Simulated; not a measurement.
**Run report: HfGeTe, single-point calculation**

System: HfGeTe (6 atoms in the cell).
Method: DFT PBE, scalar-relativistic, plane waves, PAW, no spin polarisation.

Figures and captions count atoms from 1; the log counts them from 0 in places.

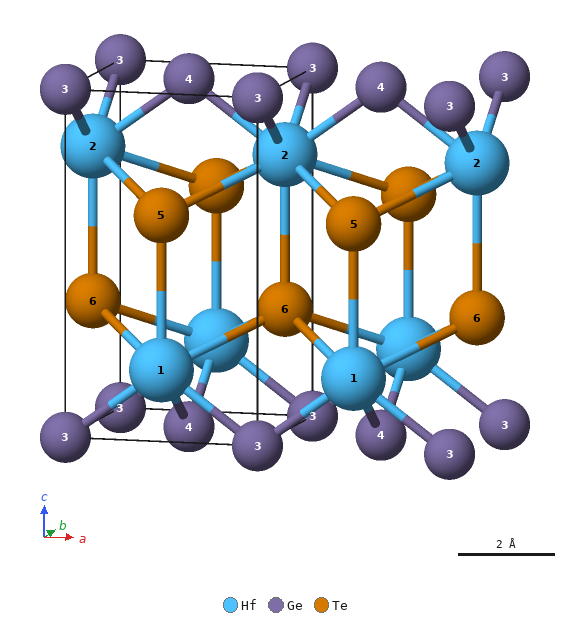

*The structure (ball-and-stick view of the cell of the calculation, repeated 2 × 1 × 1, seen slightly off an axis; atoms are numbered from 1 in the order of the input).*

## Input file
```yaml
crystal:
  lattice:
    - [4.1641684228, 0.0, 0.0]
    - [0.0, 4.1641684228, 0.0]
    - [0.0, 0.0, 7.341499852]
  atoms:
    - { symbol: Hf, position: [0.5, 0.0, 0.2058] }
    - { symbol: Hf, position: [0.0, 0.5, 0.7942] }
    - { symbol: Ge, position: [0.0, 0.0, 0.0] }
    - { symbol: Ge, position: [0.5, 0.5, 0.0] }
    - { symbol: Te, position: [0.5, 0.0, 0.6497] }
    - { symbol: Te, position: [0.0, 0.5, 0.3503] }
basis:
  ecutwfc: 420
  ecutrho_ratio: 4
kpoints:
  mp_grid: { grid: [8, 8, 4] }
hamiltonian:
  xc: pbe
scf:
  occupations: { method: gaussian, width: 0.05 }
output:
  forces: true
  stress: true
  eigenvalues: true
```

Command:
```bash
dft run input.yaml --threads 8 --pin off --max-ram 15360MiB --backend cpu --events-out ev --progress --plain --runs-dir out
```

## What the program printed
```
Engine: dft, x86_64-unknown-linux-gnu
Pseudopotentials: kind: paw
Pseudopotential: Hf, paw, valence charge 26, recommended cutoff 420 eV (normal), Hf.paw
Pseudopotential: Ge, paw, valence charge 14, recommended cutoff 420 eV (normal), Ge.paw
Pseudopotential: Te, paw, valence charge 16, recommended cutoff 420 eV (normal), Te.paw
Functional definition: PBE
  parameter kappa = 0.804
  parameter beta = 0.06672455060314922
  exchange = pbe_x(kappa = kappa, mu = beta*pi^2/3)
  correlation = pbe_c(beta = beta)
Crystal: 6 atoms, lattice volume = 127.304 Å³
Basis set: ecut = 420 eV, 2465 PW (Γ), exchange–correlation on 60×60×100 points (8 copies of the dense FFT grid, shifted against one another)
Bands: 68, of which v1, the nominal top of the filled ones, is band 56 counted from 1 (55 counted from 0)
Symmetry: 16 space group operations
Space group: P4/nmm (ITA 129), of the structure as read, at distance tolerance 5.0e-5 Å
k-points: 45 of 256
Non-local potential: Hf, projectors of the file, l = 0: 3, l = 1: 2, l = 2: 2, l = 3: 3
Non-local potential: Ge, projectors of the file, l = 0: 2, l = 1: 2, l = 2: 3, l = 3: 1
Non-local potential: Te, projectors of the file, l = 0: 2, l = 1: 2, l = 2: 2, l = 3: 2
PAW form: soft (Blöchl's): semilocal exchange-correlation on the pseudo side does not see the compensation charge
PAW one-centre angular grid: Hf, 590 points (default); XC on 64 Gauss nodes
PAW one-centre angular grid: Ge, 590 points (default); XC on 64 Gauss nodes
PAW one-centre angular grid: Te, 590 points (default); XC on 64 Gauss nodes
Initial density: superposition of atomic densities (neutral atoms: chi_scale 0, normalization atom), corrected by the library's trained network
Initial wavefunctions: pseudopotential atomic-orbital guess
Functional: x = pbe(κ = 0.804, μ = 0.2195149727645171), c = pbe(β = 0.06672455060314922)
SCF iter   1: F=—  HF=-53992.871409 eV  |F-HF|=—  |Δ(HF+E_count)|=         —  Δρ=4.26e-3  dr2=4.24e-2  ethr=1.77e-3  ⟨swp⟩=6.0  Hψ=10452  notcnv=0  defer=4
preconditioner: auto → Kerker (q_TF=auto, 2.671 Å⁻¹)  [metal: Δε(μ)=0.044 eV  Ē_g=15.808 eV  σ=0.050 eV  W_gap=0.44  n_scr=38 (ndim 8)  ℏωp=28.7 eV  f_vac=0.003  D(μ)=1.74/eV (n_scr^D=6)]
SCF iter   2: F=—  HF=-53992.869622 eV  |F-HF|=—  |Δ(HF+E_count)|=   1.79e-3  Δρ=2.66e-3  dr2=2.06e-2  ethr=3.78e-5  ⟨swp⟩=2.0  Hψ=3919  notcnv=0  defer=53
SCF iter   3: F=—  HF=-53992.870493 eV  |F-HF|=—  |Δ(HF+E_count)|=   8.70e-4  Δρ=1.05e-3  dr2=3.48e-3  ethr=1.84e-5  ⟨swp⟩=2.0  Hψ=4079  notcnv=0  defer=53
SCF iter   4: F=—  HF=-53992.867864 eV  |F-HF|=—  |Δ(HF+E_count)|=   2.63e-3  Δρ=5.55e-4  dr2=1.00e-3  ethr=3.10e-6  ⟨swp⟩=2.0  Hψ=5356  notcnv=0  defer=53
SCF iter   5: F=—  HF=-53992.867817 eV  |F-HF|=—  |Δ(HF+E_count)|=   4.74e-5  Δρ=2.37e-4  dr2=9.90e-5  ethr=8.97e-7  ⟨swp⟩=2.0  Hψ=4546  notcnv=0  defer=53
SCF iter   6: F=—  HF=-53992.867787 eV  |F-HF|=—  |Δ(HF+E_count)|=   3.04e-5  Δρ=9.72e-5  dr2=1.57e-5  ethr=8.84e-8  ⟨swp⟩=2.0  Hψ=4545  notcnv=0  defer=53
SCF iter   7: F=—  HF=-53992.867871 eV  |F-HF|=—  |Δ(HF+E_count)|=   8.44e-5  Δρ=6.88e-5  dr2=5.69e-6  ethr=1.40e-8  ⟨swp⟩=3.0  Hψ=5632  notcnv=0  defer=53
SCF iter   8: F=—  HF=-53992.867867 eV  |F-HF|=—  |Δ(HF+E_count)|=   3.88e-6  Δρ=2.13e-5  dr2=6.80e-7  ethr=5.08e-9  ⟨swp⟩=2.0  Hψ=5355  notcnv=0  defer=53
SCF iter   9: F=—  HF=-53992.867867 eV  |F-HF|=—  |Δ(HF+E_count)|=   1.01e-7  Δρ=7.01e-6  dr2=9.68e-8  ethr=8.93e-11  ⟨swp⟩=7.8  Hψ=14560  notcnv=0
SCF iter  10: F=-53992.867867 eV  HF=-53992.867867 eV  |F-HF|=2.69e-9  |Δ(HF+E_count)|=   9.58e-9  Δρ=2.53e-6  dr2=1.01e-8  ethr=8.64e-11  ⟨swp⟩=4.1  Hψ=10185  notcnv=0
SCF 1 converged in 10 iterations: F = -53992.867867 eV  dr2 = 1.01e-8
  greatest PAW one-centre occupation: 0.998 electrons in one spin orbital (limit 2), on the Ge atom at site 3 (counted from 0), in its partial waves of l = 2
```

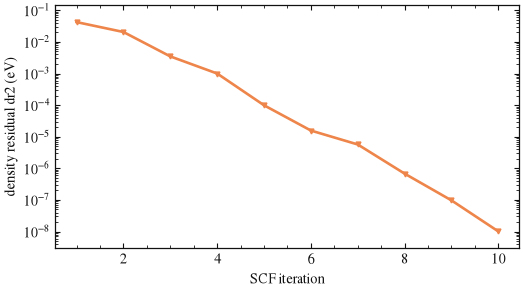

*Convergence of the self-consistent field: density residual dr2 against the SCF iteration.*

The residual falls at every step.

```
SCF converged after 10 iterations
Free energy (F): -53992.867867 eV
Harris-Foulkes:  -53992.867867 eV  (|F-HF|=2.69e-9)
Internal energy: -53992.864888 eV  (E = F + TS)
E sigma→0 (E₀):  -53992.866377 eV
Entropy (-TS):   -0.002979 eV (-0.497 meV/atom)
Fermi energy:    15.596458 eV
--- Per-component energies (eV) ---
  E_band       = -579.433362
  E_kinetic    = 1447.578462
  E_local      = -18752.829583  (includes V_loc(G=0)·N_el)
  E_nonlocal   = -2271.815717
  E_hartree    = 9207.376198
  E_xc         = -1007.268575
  E_vxc        = -880.081690  (∫ρ·V_xc dr)
  E_paw        = -27217.985547  (= ΣΔE_a)
  E_vpaw       = 1462.959006  (= ΣTr[D̂ρ^β])
  E_aug_tail   = 0.000194  (compensation charges beyond the density's cutoff)
  E_ewald      = -15397.920319
  E_smearing   = -0.002979  (= −TS)
  E_closure    = 0.000000  (closes the sum)
  Σ components = -53992.867867   (vs F -53992.867867, Δ=0.00e0)
--- Forces (eV/Å), atoms counted from 1 ---
  atom   1  Hf    -0.00000000     0.00000000     5.07831729
  atom   2  Hf     0.00000000     0.00000000    -5.07831729
  atom   3  Ge     0.00000000     0.00000000    -0.00000000
  atom   4  Ge    -0.00000000     0.00000000     0.00000000
  atom   5  Te     0.00000000     0.00000000    -1.49941476
  atom   6  Te    -0.00000000     0.00000000     1.49941476
  max |Σ_I F_I| component: 8.67e-19 eV/Å
--- Stress (GPa, compression-positive) ---
        7.074445      -0.000000      -0.000000
       -0.000000       7.074445      -0.000000
       -0.000000      -0.000000      24.760613
  P = ⅓ Tr σ = 12.9698 GPa (129.698 kbar)
--- Band table (eV; the first three rows and the last of 45) ---
  k-point 0: bands = ["-46.6975", "-46.6967", "-21.3865", "-21.3820", "-21.3785", "-21.3785", "-21.3717", "-21.3717", "-21.3656", "-21.3594", "-21.3588", "-21.3554", "-15.4578", "-15.4578", "-15.4513", "-15.4513", "-15.4383", "-15.4060", "-8.6792", "-8.6317", "-8.5764", "-8.5745", "-8.5745", "-8.5739", "-8.5493", "-8.5493", "-8.5109", "-8.5010", "2.4032", "3.3126", "3.3126", "3.3161", "3.3161", "3.3173", "3.3260", "3.3263", "3.3394", "3.3394", "3.3394", "3.3401", "3.3430", "3.3444", "3.3444", "4.2724", "5.3372", "9.0004", "11.4038", "11.8170", "11.8170", "12.3970", "12.8771", "12.8771", "12.8962", "14.3518", "14.3518", "15.4073", "16.2898", "16.9108", "16.9108", "16.9609", "16.9855", "17.3958", "17.6733", "20.7434", "20.7673", "21.3481", "21.3481", "21.8644"]
  k-point 1: bands = ["-46.6975", "-46.6967", "-21.3865", "-21.3820", "-21.3785", "-21.3785", "-21.3717", "-21.3717", "-21.3656", "-21.3594", "-21.3588", "-21.3554", "-15.4576", "-15.4576", "-15.4515", "-15.4515", "-15.4366", "-15.4077", "-8.6792", "-8.6317", "-8.5764", "-8.5745", "-8.5745", "-8.5739", "-8.5493", "-8.5493", "-8.5109", "-8.5010", "2.5706", "3.3126", "3.3126", "3.3161", "3.3161", "3.3174", "3.3232", "3.3283", "3.3395", "3.3396", "3.3396", "3.3400", "3.3429", "3.3442", "3.3442", "3.7484", "5.8306", "9.0052", "10.5491", "11.8078", "11.8078", "12.8099", "12.8099", "12.8496", "13.3502", "14.4970", "14.4970", "15.9198", "16.2978", "16.3127", "16.9279", "16.9944", "16.9944", "17.5779", "18.0139", "19.8289", "20.7605", "20.7605", "21.2146", "21.4577"]
  k-point 2: bands = ["-46.6975", "-46.6967", "-21.3866", "-21.3820", "-21.3785", "-21.3785", "-21.3717", "-21.3717", "-21.3656", "-21.3594", "-21.3588", "-21.3554", "-15.4572", "-15.4572", "-15.4519", "-15.4519", "-15.4345", "-15.4096", "-8.6792", "-8.6317", "-8.5764", "-8.5745", "-8.5745", "-8.5739", "-8.5493", "-8.5493", "-8.5109", "-8.5010", "3.0383", "3.0557", "3.3127", "3.3127", "3.3160", "3.3160", "3.3175", "3.3256", "3.3314", "3.3396", "3.3398", "3.3398", "3.3399", "3.3428", "3.3440", "3.3440", "6.2128", "9.0101", "10.0010", "11.7987", "11.7987", "12.7511", "12.7511", "12.8046", "14.4674", "14.6396", "14.6396", "14.9662", "16.3382", "16.7864", "16.8924", "17.0807", "17.0807", "18.2746", "18.5197", "18.7183", "20.3023", "20.4393", "20.4393", "20.9549"]
  k-point 44: bands = ["-46.6963", "-46.6963", "-21.3830", "-21.3830", "-21.3800", "-21.3800", "-21.3716", "-21.3716", "-21.3637", "-21.3637", "-21.3534", "-21.3534", "-15.4906", "-15.4906", "-15.4708", "-15.4708", "-15.4115", "-15.4115", "-8.6221", "-8.6221", "-8.6026", "-8.6026", "-8.5904", "-8.5904", "-8.5600", "-8.5600", "-8.5082", "-8.5082", "3.3104", "3.3104", "3.3154", "3.3154", "3.3265", "3.3265", "3.3379", "3.3379", "3.3386", "3.3386", "3.3417", "3.3417", "3.3428", "3.3428", "4.4630", "4.4630", "6.8910", "6.8910", "9.7406", "9.7406", "10.5302", "10.5302", "12.9056", "12.9056", "14.2487", "14.2487", "14.3619", "14.3619", "16.8228", "16.8228", "16.9399", "16.9399", "17.8736", "17.8736", "19.9459", "19.9459", "20.1076", "20.1076", "20.7568", "20.7568"]
```

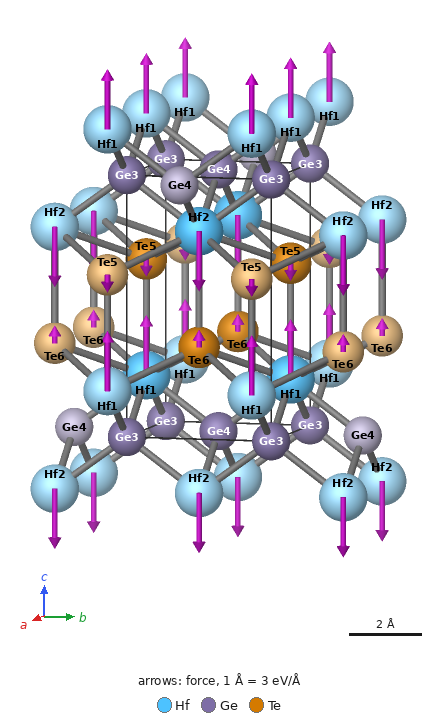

*Forces on the atoms as pink arrows (ball-and-stick view of the cell of the calculation, seen slightly off an axis; neighbours outside the cell are drawn fainter; atoms are numbered from 1 in the order of the input).*

The largest act on Hf1, Hf2 (5.08 eV/Å). The geometry is not a stationary point of this energy.

## Summary

```csv
quantity,value
outcome,converged
space group (tolerance 0.01 Å),P4/nmm (129)
electrons treated,112
free energy,−53992.8679 eV
Fermi energy,15.596 eV
gap on the k-point mesh,none (metallic)
pressure,12.97 GPa
largest force (length of the vector),5.078 eV/Å
hardware,"8 threads of Intel Xeon (Sapphire Rapids), 32 GiB of memory available, shared host"
wall time,3.2 s (CPU time 22 s)
peak memory,0.93 GiB
```

Spin–orbit coupling is left out, which matters for Hf.
